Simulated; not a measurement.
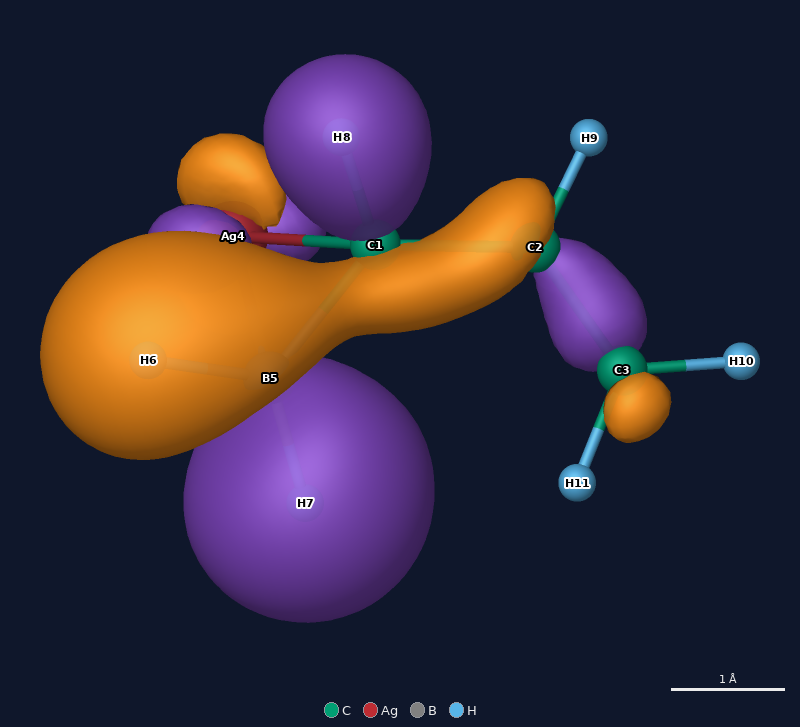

Figure 1: C3H6AgB. The HOMO−1 at ±0.1 Å⁻³ᐟ² (orange and purple are the two phases), seen at a tilt.

Geometry: PBE0-D3(BJ)/def2-SVP; core potentials replace the inner electrons of Ag.

The calculation used an electronic-structure code, isolated molecule in a Gaussian basis; Kohn-Sham density functional theory, functional PBE0.

```xyz
11

C     0.6263    0.5501    0.7961
C     1.0598   -0.0417   -0.4795
C     1.8172   -1.1410   -0.6236
Ag   -1.4425   -0.1454    1.2874
B     0.7481   -0.0505    2.1852
H     0.5546    0.6524    3.1589
H     1.0774   -1.2098    2.3515
H     0.4248    1.6290    0.7144
H     0.7655    0.4953   -1.3911
H     2.1095   -1.4975   -1.6143
H     2.1704   -1.7064    0.2433
```

Where does this orbital lie, and at what energy?

Its weight (Hirshfeld) is mainly on B5 (about 30 %), H7 (about 25 %), H6 (about 15 %), C1 (about 10 %) and Ag4 (about 5 %). Its energy is −8.28 eV.

The run behind this (11 atoms in its input) needed 11 s of wall time on 2 threads of Arm Neoverse V1. Launch command: `dft run input.yaml --threads 2 --pin off --max-ram 4350MiB --events-out events.jsonl --progress --plain --runs-dir runs`. The host was shared with other jobs. The program was a development build.
